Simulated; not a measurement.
# Na on Hf(0001): the work function

The potential energy of an electron, averaged over planes parallel to the surface, for a clean slab of Hf(0001) and one with Na on its upper face (PBE). Zero is each slab's Fermi level.

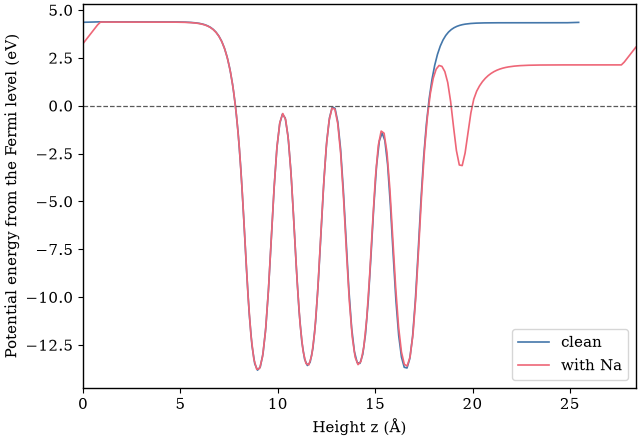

There is one Na atom to 17.7 Å² of surface. Na lowers the work function of the covered face from 4.33 to 2.13 eV; the bare lower face of the same slab stays at 4.37 eV. A drop means that the layer carries a dipole with its positive end outwards, of 0.22 e Å for each adsorbate. The slopes at the cell's edges are the counter-step of the dipole correction.

Values given without a source come from calculations.

What the underlying runs cost (PBE, cutoff 420 eV), all on 4 threads of Arm Neoverse V1, shared host:

| run | formula | atoms | k-mesh | wall time |
| --- | --- | --- | --- | --- |
| relaxation of atoms | Hf | 4 | 12×12×1 | 35 s |
| relaxation of atoms and DOS | NaHf8 | 18 | 6×6×1 | 32 min |
